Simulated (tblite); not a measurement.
Frequency calculation of C$_{6}$H$_{10}$BNSi

C$_{6}$H$_{10}$BNSi, SMILES B[SiH2]Nc1ccccc1, computed with GFN2-xTB harmonic vibrations, gas phase (tblite 0.8.0).

It belongs to a series of runs on one base structure; here: H on N replaced by Ph.

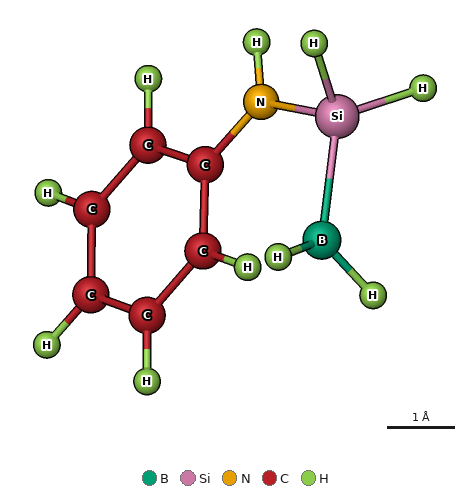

**Figure 1.** The input geometry (ball-and-stick view, seen at a tilt).

### The input
```
{"job": {"kind": "ir", "xc": "GFN2-xTB", "basis": "xTB"}, "charge": 0, "multiplicity": 1}
B     -2.317452     1.257502    -0.159358
Si    -2.495765    -0.442094     0.798298
N     -0.876158    -1.127722     0.830135
C      0.249504    -0.592058     0.274280
C      0.209878     0.628219    -0.397958
C      1.332470     1.187479    -0.965031
C      2.549531     0.528471    -0.875272
C      2.615016    -0.685996    -0.211934
C      1.487139    -1.242698     0.355252
H     -2.243999     2.270354     0.435391
H     -2.647847     1.348626    -1.285104
H     -2.886224    -0.430622     2.224146
H     -3.315403    -1.524821     0.212692
H     -0.718142    -2.012971     1.287050
H     -0.756689     1.149598    -0.469176
H      1.264682     2.135716    -1.477844
H      3.433761     0.960095    -1.317207
H      3.558483    -1.206770    -0.136946
H      1.547411    -2.191056     0.871124
```

The first line tells a small driver script what to run in tblite; the rest is the geometry in Å.

Run as:
```bash
OMP_NUM_THREADS=1 python <driver script> task.json out
```

### Output
```
mode    cm-1     km/mol
  1      35.8      0.22
  2      64.1      0.02
  3     164.6     18.84
  4     202.9      0.77
  5     273.0      4.91
  6     362.4      0.97
  7     366.5     16.28
  8     410.5     28.52
  9     464.5      1.82
 10     521.4      6.23
 11     525.5     85.08
 12     564.4      6.25
 13     593.7      1.07
 14     595.4     44.23
 15     663.5      0.29
 16     669.2     91.41
 17     693.9     50.20
 18     708.1     46.03
 19     761.8     25.38
 20     773.6    128.41
 21     837.0    357.80
 22     857.7      1.02
 23     859.9    108.99
 24     876.8      1.40
 25     898.1     52.90
 26     917.7      0.26
 27     919.0      0.01
 28     986.1      3.07
 29    1084.1      3.14
 30    1125.8     16.58
 31    1174.3     14.91
 32    1186.9     31.71
 33    1200.4     17.28
 34    1218.2     23.23
 35    1288.6     11.12
 36    1332.7     77.19
 37    1355.5    169.86
 38    1449.9     18.06
 39    1489.1    176.75
 40    1569.5      5.27
 41    1608.6    139.80
 42    2115.7    548.29
 43    2152.2    306.48
 44    2583.0    132.94
 45    2606.5    150.65
 46    2829.6    403.94
 47    3065.9     26.14
 48    3079.5      4.03
 49    3082.2     76.23
 50    3100.7     57.87
 51    3445.7      0.41
```

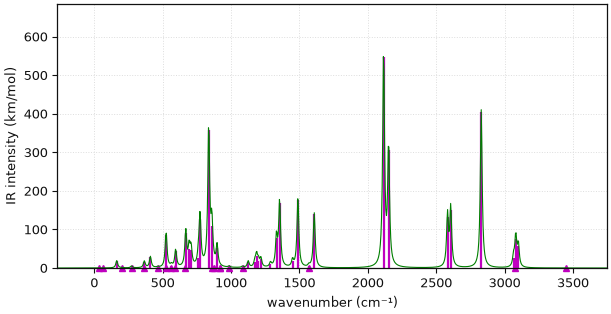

**Figure 2.** Harmonic infrared spectrum, unscaled: sticks (degenerate modes added up, dark ones marked on the axis) with a Lorentzian envelope of 16 cm⁻¹ full width, scaled to the tallest stick. 51 modes from 36 to 3446 cm⁻¹, none imaginary. The strongest line is at 2116 cm⁻¹ (548 km/mol).

### Key numbers

- outcome: converged
- total energy: −648.2960 eV
- zero-point energy: 88.2210 kcal/mol
- hardware: 1 CPU thread, shared host
- wall time: 0.63 s
- peak memory: 0.18 GiB

Hardware used: one thread of Arm Neoverse V2. The machine was shared with other jobs.
